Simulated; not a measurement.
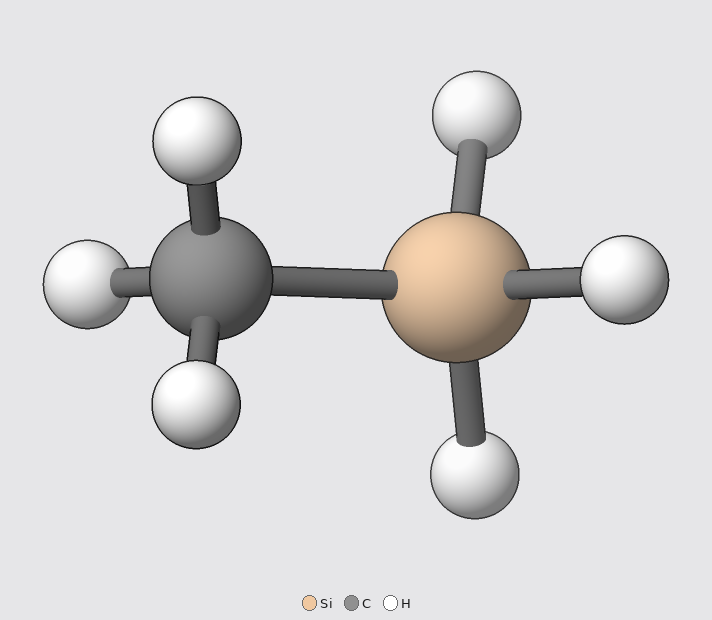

Computed geometry: PBE0-D4/def2-TZVP optimisation.

Describe the molecule.

The molecule is CH₆Si. The point group is C3v. Coordination: 1 Si tetrahedral; 1 C tetrahedral.

Time and hardware: the PBE0-D4/def2-TZVP relaxation behind this (8 atoms in its input) took 1.7 s of wall time on 8 threads of Arm Neoverse V2. The host was shared, and the program was a development build.
